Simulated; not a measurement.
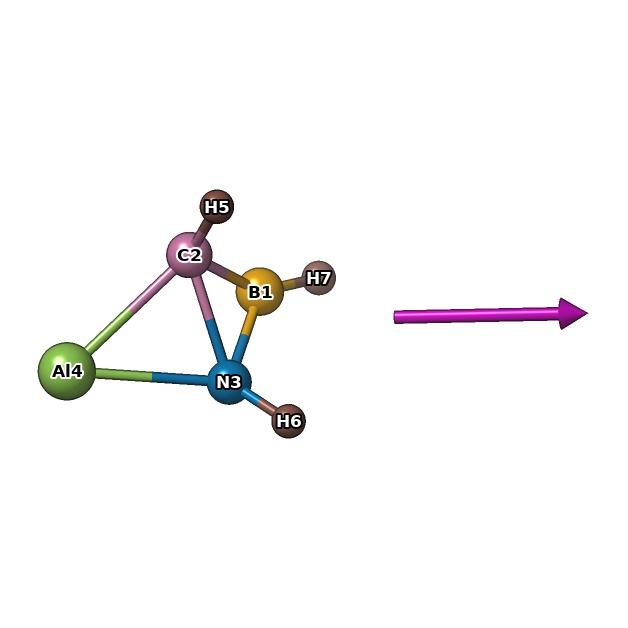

The arrow beside the molecule shows the direction of the dipole moment, from the negative to the positive end (its length means nothing). The geometry was computed by an optimisation with PBE0-D4/def2-TZVP. No frequency run is at hand to confirm it as a minimum. Method: RKS PBE0-D4/def2-TZVP.

### Estimate the dipole moment.

2.62 D; it points from the side of Al4 to the side of H6, H7 (the outermost atoms at the two ends).

Cost: the PBE0-D4/def2-TZVP run behind this (7 atoms in its input) took 20 s on 2 threads of Arm Neoverse V2. The host was shared with other jobs. The program was a development build.
